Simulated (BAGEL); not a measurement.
**C2H6O (ethanol): HF/cc-pVDZ (density fitting with qzvpp-jkfit)**

Aim: the vertical singlet–triplet gap of C2H6O (ethanol) at HF/cc-pVDZ (density fitting with qzvpp-jkfit), from 2 runs. 

Program for the calculation: BAGEL 1.2.2.

1 further run of the same task is left out (it didn't finish). Runs told in other sessions of the task aren't counted.

## 1. The structure to begin with

C2H6O: 9 atoms, total charge 0, spin state singlet. As SMILES, `CCO`. The coordinates come from a PBE0-D4/def2-TZVP relaxation. This is one conformer, not always the lowest.

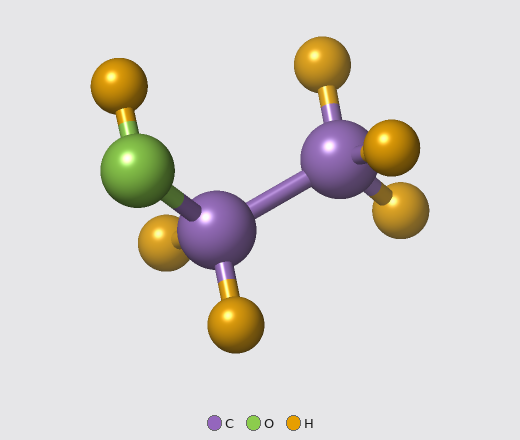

Viewed from a chosen angle; carbon purple, oxygen green, hydrogen amber.

## 2. The energy at HF/cc-pVDZ (density fitting with qzvpp-jkfit)

Contents of input.json:

```json
{ "bagel": [

{
  "title": "molecule",
  "basis": "cc-pvdz.json",
  "df_basis": "qzvpp-jkfit",
  "angstrom": true,
  "geometry": [
    { "atom": "C", "xyz": [      -0.536400,       0.571600,      -0.468400 ] },
    { "atom": "C", "xyz": [       0.307400,      -0.600000,      -0.015300 ] },
    { "atom": "O", "xyz": [       1.205500,      -0.261400,       1.021600 ] },
    { "atom": "H", "xyz": [      -1.182000,       0.285400,      -1.302900 ] },
    { "atom": "H", "xyz": [       0.097600,       1.400900,      -0.789000 ] },
    { "atom": "H", "xyz": [      -1.181600,       0.928100,       0.340800 ] },
    { "atom": "H", "xyz": [       0.932300,      -0.956600,      -0.837500 ] },
    { "atom": "H", "xyz": [      -0.337800,      -1.437600,       0.285600 ] },
    { "atom": "H", "xyz": [       0.695000,       0.069600,       1.765000 ] }
  ]
},

{
  "title": "hf"
},

{
  "title": "print",
  "file": "orbitals.molden",
  "orbitals": true
}

]}
```

The basis set cc-pVDZ is read from a file made from the Basis Set Exchange's data (not shown).

Launch:

```sh
$ BAGEL_NUM_THREADS=1 BAGEL input.json > input.out
```

Standard output:

```text
* using 1 threads per process

  ===============================================================
  ===============================================================

  *** Geometry ***

  { "atom" : "C", "xyz" : [     -1.013649,      1.080167,     -0.885148 ] },
  { "atom" : "C", "xyz" : [      0.580902,     -1.133836,     -0.028913 ] },
  { "atom" : "O", "xyz" : [      2.278065,     -0.493974,      1.930544 ] },
  { "atom" : "H", "xyz" : [     -2.233656,      0.539328,     -2.462124 ] },
  { "atom" : "H", "xyz" : [      0.184437,      2.647317,     -1.490994 ] },
  { "atom" : "H", "xyz" : [     -2.232900,      1.753855,      0.644019 ] },
  { "atom" : "H", "xyz" : [      1.761792,     -1.807712,     -1.582646 ] },
  { "atom" : "H", "xyz" : [     -0.638349,     -2.716670,      0.539706 ] },
  { "atom" : "H", "xyz" : [      1.313360,      0.131525,      3.335367 ] },

  Number of auxiliary basis functions:      335

  Since a DF basis is specified, we compute 2- and 3-index integrals:
    o Being stored without compression. Storage requirement is 0.014 GB

  Number of basis functions:       72
  Number of electrons      :       26

    * METHOD: MOLECULE                             0.11

  *** RHF ***

  === Nuclear Repulsion ===
    81.9676400958

      * DIIS with orbital gradients will be used.

  === RHF iteration (cc-pvdz.json) ===
      0       -153.91601876          0.01795151           0.02
      1       -154.05121086          0.00957729           0.02
      2       -154.09044148          0.00184074           0.02
      3       -154.09215071          0.00058885           0.02
      4       -154.09228236          0.00009771           0.02
      5       -154.09228740          0.00002131           0.02
      6       -154.09228774          0.00000658           0.02
      7       -154.09228777          0.00000156           0.02
      8       -154.09228777          0.00000034           0.02
      9       -154.09228777          0.00000009           0.02
     10       -154.09228777          0.00000002           0.02
     11       -154.09228777          0.00000001           0.02
    * SCF iteration converged.

    * Permanent dipole moment:
           (    0.682090,    -0.087135,    -0.003252) a.u.

    * METHOD: HF                                   0.37

    * METHOD: PRINT                                0.01

  ===============================================================
```

Run time: 0.62 s. Hardware: 1 thread of Arm Neoverse V1, shared host.

## 3. The triplet, same level

Contents of job.json:

```json
{ "bagel": [

{
  "title": "molecule",
  "basis": "cc-pvdz.json",
  "df_basis": "qzvpp-jkfit",
  "angstrom": true,
  "geometry": [
    { "atom": "C", "xyz": [      -0.536400,       0.571600,      -0.468400 ] },
    { "atom": "C", "xyz": [       0.307400,      -0.600000,      -0.015300 ] },
    { "atom": "O", "xyz": [       1.205500,      -0.261400,       1.021600 ] },
    { "atom": "H", "xyz": [      -1.182000,       0.285400,      -1.302900 ] },
    { "atom": "H", "xyz": [       0.097600,       1.400900,      -0.789000 ] },
    { "atom": "H", "xyz": [      -1.181600,       0.928100,       0.340800 ] },
    { "atom": "H", "xyz": [       0.932300,      -0.956600,      -0.837500 ] },
    { "atom": "H", "xyz": [      -0.337800,      -1.437600,       0.285600 ] },
    { "atom": "H", "xyz": [       0.695000,       0.069600,       1.765000 ] }
  ]
},

{ "title": "uhf", "nopen": 2 },

{ "title": "print", "file": "orbitals.molden", "orbitals": true }

]}
```

The basis set cc-pVDZ is read from a file made from the Basis Set Exchange's data (not shown).

Launch:

```sh
$ BAGEL_NUM_THREADS=1 BAGEL job.json > job.out
```

Standard output:

```text
* using 1 threads per process

  ===============================================================
  ===============================================================

  *** Geometry ***

  { "atom" : "C", "xyz" : [     -1.013649,      1.080167,     -0.885148 ] },
  { "atom" : "C", "xyz" : [      0.580902,     -1.133836,     -0.028913 ] },
  { "atom" : "O", "xyz" : [      2.278065,     -0.493974,      1.930544 ] },
  { "atom" : "H", "xyz" : [     -2.233656,      0.539328,     -2.462124 ] },
  { "atom" : "H", "xyz" : [      0.184437,      2.647317,     -1.490994 ] },
  { "atom" : "H", "xyz" : [     -2.232900,      1.753855,      0.644019 ] },
  { "atom" : "H", "xyz" : [      1.761792,     -1.807712,     -1.582646 ] },
  { "atom" : "H", "xyz" : [     -0.638349,     -2.716670,      0.539706 ] },
  { "atom" : "H", "xyz" : [      1.313360,      0.131525,      3.335367 ] },

  Number of auxiliary basis functions:      335

  Since a DF basis is specified, we compute 2- and 3-index integrals:
    o Being stored without compression. Storage requirement is 0.014 GB

  Number of basis functions:       72
  Number of electrons      :       26

    * METHOD: MOLECULE                             0.11

  *** Open-shell HF ***

  === Nuclear Repulsion ===
    81.9676400958

      * DIIS with orbital gradients will be used.

  === UHF iteration (cc-pvdz.json) ===
      0       -153.52057950          0.03235730           0.04
      1       -153.64135263          0.03000498           0.05
      2       -153.68882504          0.02152141           0.05
      3       -153.76694352          0.00601362           0.05
      4       -153.78823808          0.00486436           0.05
      5       -153.80372901          0.00440529           0.05
      6       -153.83259526          0.00239288           0.05
      7       -153.83962528          0.00106660           0.05
      8       -153.84072780          0.00084324           0.05
      9       -153.84133519          0.00096234           0.05
     10       -153.84214024          0.00060028           0.05
     11       -153.84254179          0.00029290           0.04
     12       -153.84275885          0.00011387           0.04
     13       -153.84278521          0.00003882           0.05
     14       -153.84278727          0.00001393           0.05
     15       -153.84278751          0.00000665           0.05
     16       -153.84278757          0.00000342           0.05
     17       -153.84278758          0.00000207           0.05
     18       -153.84278759          0.00000116           0.05
     19       -153.84278759          0.00000054           0.05
     20       -153.84278759          0.00000025           0.05
     21       -153.84278759          0.00000013           0.05
     22       -153.84278759          0.00000008           0.05
     23       -153.84278759          0.00000006           0.05
     24       -153.84278759          0.00000004           0.05
     25       -153.84278759          0.00000003           0.05
     26       -153.84278759          0.00000002           0.05
     27       -153.84278759          0.00000001           0.05
    * SCF iteration converged.

    * S^2 (UHF) is 2.0095

    * Permanent dipole moment:
           (    0.219277,     0.508300,     1.601555) a.u.

    * METHOD: UHF                                  1.38

    * METHOD: PRINT                                0.01

  ===============================================================
```

Run time: 1.6 s. Hardware: 1 thread of Arm Neoverse V1, shared host.

## 4. Results

At HF/cc-pVDZ (density fitting with qzvpp-jkfit):

| quantity | value |
| --- | --- |
| singlet: total energy | -154.09229 Eh |
| singlet: dipole moment | 1.75 D |
| singlet: HOMO energy | -11.86 eV |
| singlet: LUMO energy | 4.88 eV |
| singlet: HOMO–LUMO gap | 16.74 eV |
| triplet: total energy | -153.84279 Eh |
| triplet: dipole moment | 4.31 D |
| triplet: ⟨S²⟩ | 2.010 |
| vertical energy of the triplet above the singlet | 6.789 eV |

What this shows: At this shape the triplet lies 6.79 eV (157 kcal/mol) above the singlet.
